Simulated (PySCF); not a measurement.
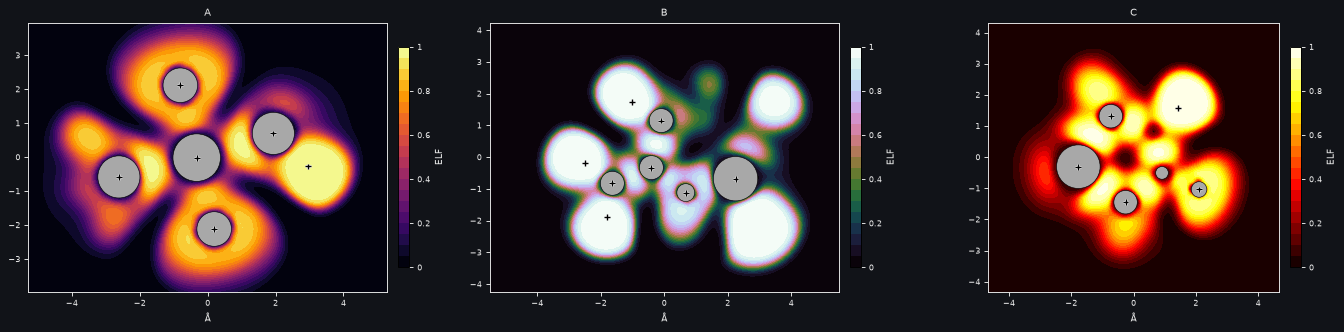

The ELF of 3 systems, each on a plane through atoms (crosses mark nuclei in the plane; grey discs cover the cores).

Theory: PBE0/pcSseg-1, SCF density, gas phase, non-relativistic (PySCF 2.14.0).

System 1: C$_{6}$H$_{10}$O$_{2}$Si, the plane of atoms C2, C1 and H11. Geometry: GFN2-xTB.

```xyz
19

C     2.3192   -1.1120    1.1256
C     1.2301   -0.7818    0.4460
O     0.1110   -1.5166    0.4950
Si   -1.2588   -1.3278   -0.3756
C    -1.9647    0.4553   -0.2936
C    -1.0680    1.4197    0.4175
C     0.2576    1.4462    0.3773
C     1.1139    0.4729   -0.3930
O     0.5387    0.0858   -1.6239
H     2.3390   -1.9934    1.7396
H     3.2074   -0.5106    1.0846
H    -2.0882   -2.1945    0.4635
H    -1.1679   -1.8185   -1.7466
H    -2.9278    0.4465    0.2167
H    -2.1731    0.8309   -1.2983
H    -1.5683    2.1668    1.0226
H     0.8054    2.1777    0.9536
H     2.1130    0.8983   -0.5636
H     0.1717    0.8642   -2.0549
```

System 2: Cl$_{4}$H$_{6}$P$_{2}$Si (SMILES P->[Si](<-P)(Cl)(Cl)(Cl)Cl), the plane of atoms P2, Si1 and Cl10. Geometry: PBE0-D3(BJ)/def2-SVP.

```csv
atom,x (Å),y (Å),z (Å)
Si,-0.0526,-0.0802,0.0020
P,-0.0649,0.0892,2.3640
H,0.4287,1.3082,2.8803
H,0.7463,-0.8653,3.0168
H,-1.2931,-0.0455,3.0550
P,0.0904,-0.0657,-2.3620
H,1.1910,0.6387,-2.9000
H,-1.0064,0.5532,-3.0001
H,0.1726,-1.3021,-3.0461
Cl,2.1134,0.1544,0.1783
Cl,-2.2015,-0.2987,-0.1371
Cl,-0.2598,2.0894,-0.1793
Cl,0.1665,-2.2278,0.1505
```

System 3: C$_{4}$H$_{8}$F$_{2}$Si, the plane of atoms C3, Si4 and C5. Geometry: PBE0-D3(BJ)/def2-SVP.

| atom | x (Å) | y (Å) | z (Å) |
| --- | --- | --- | --- |
| F | -1.2191 | -1.8193 | 0.6777 |
| C | -0.6461 | -0.5689 | 0.7217 |
| C | -1.6004 | 0.5016 | 0.2000 |
| Si | -0.4547 | 1.9247 | -0.3165 |
| C | 1.1550 | 0.8790 | -0.1435 |
| F | 1.7273 | 1.1684 | 1.0938 |
| C | 0.6280 | -0.5446 | -0.1180 |
| H | -0.3842 | -0.3620 | 1.7743 |
| H | -2.3823 | 0.7633 | 0.9268 |
| H | -2.1018 | 0.1010 | -0.6970 |
| H | -0.7132 | 2.3890 | -1.7129 |
| H | -0.4482 | 3.0929 | 0.6091 |
| H | 1.9266 | 1.0207 | -0.9165 |
| H | 1.3845 | -1.2477 | 0.2642 |
| H | 0.3697 | -0.8563 | -1.1459 |

Q: Which map belongs to which system?

A: Panel A is system 2, Cl$_{4}$H$_{6}$P$_{2}$Si: the plane holds Si, P, H and Cl. Si–Cl (2.19 Å): the ELF peaks at about 0.90 between the atoms, as expected for a polar covalent bond. Panel B is system 1, C$_{6}$H$_{10}$O$_{2}$Si: the plane holds C, O, Si and H. C–C (1.33 Å): the ELF peaks at about 0.95 between the atoms: a multiple bond. Panel C is system 3, C$_{4}$H$_{8}$F$_{2}$Si: the plane holds F, C, Si and H. C–Si (1.90 Å): the ELF peaks at about 0.95 between the atoms; localised, covalent bonding.

Time and hardware: 3 timed runs behind this (PBE0/pcSseg-1 NMR shielding; inputs of 13 to 19 atoms) took 32 to 56 s of wall time each, on one thread of Arm Neoverse V1. The hosts were shared with other jobs, which can slow a run.
